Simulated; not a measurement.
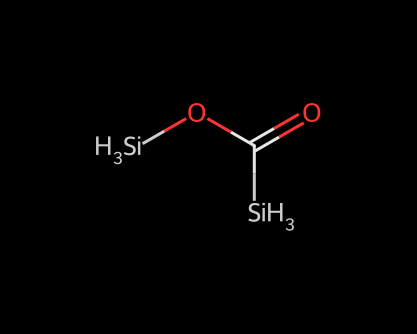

Simulated data, not a measurement (program: the program).

Skeletal drawing of a molecule.

**Give its SMILES.**

O=C([SiH3])O[SiH3]

**Give the formula, hydrogens included.**

CH6O2Si2.

**An optimisation with PBE-D4/def2-SVP gave a structure of which point group?**

Cs.

Cost: the run behind this (11 atoms in its input) took 11 s (wall time) on 4 threads of Arm Neoverse V1. The host was shared, and the program was a development build.
